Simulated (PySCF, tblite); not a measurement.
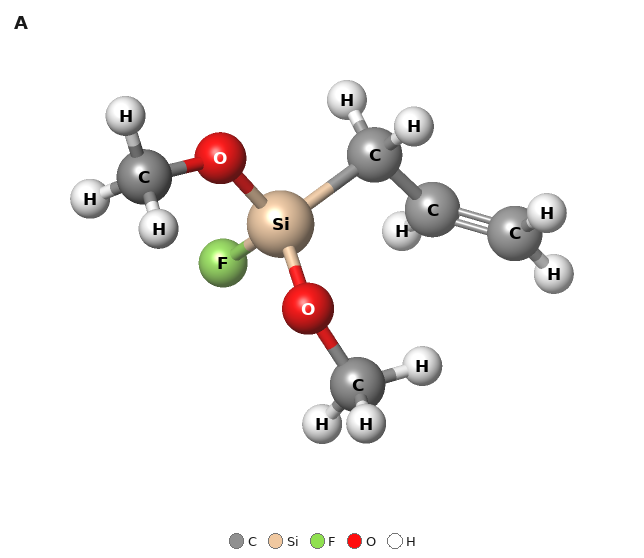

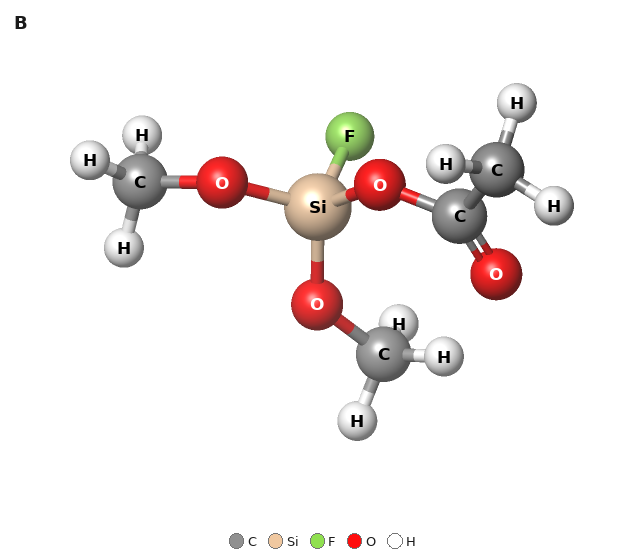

Two related species, optimised with GFN2-xTB; properties computed with PySCF 2.14.0. Both: charge 0, singlet.

Identify both.

A is C5H11FO2Si (C=CC[Si](F)(OC)OC), B is C4H9FO4Si (CO[Si](F)(OC)OC(C)=O).

Compare them. With PBE0/pcSseg-1: dipole moment (D), HOMO–LUMO gap (eV), HOMO energy (Kohn–Sham orbital) (eV), shielding of Si (ppm), Hirshfeld charge of Si (e), IAO charge of Si (e). With GFN2-xTB: mean Si–F length (Å), mean Si–O length (Å).

```tsv
quantity	A	B
dipole moment (D)	1.23	0.98
HOMO–LUMO gap (eV)	7.44	8.26
HOMO energy (Kohn–Sham orbital) (eV)	−7.24	−8.25
shielding of Si (ppm)	410.0	442.8
Hirshfeld charge of Si (e)	0.54	0.58
IAO charge of Si (e)	1.65	1.77
mean Si–F length (Å)	1.626	1.615
mean Si–O length (Å)	1.610	1.611
```

Each is one conformer, and GFN2-xTB frequency runs at these geometries show minima.

The geometry is semi-empirical. Around Si such bond lengths and angles can be off by a tenth of an ångström or more and by several degrees, and values that hang on the shape move with them.

Wall-clock times with 19 to 20 atoms in the input: PBE0/pcSseg-1 NMR shielding in PySCF (2 runs), 60 to 63 s each. They ran on one thread of Arm Neoverse V1. The times give a sense of scale. The hosts were shared with other jobs.
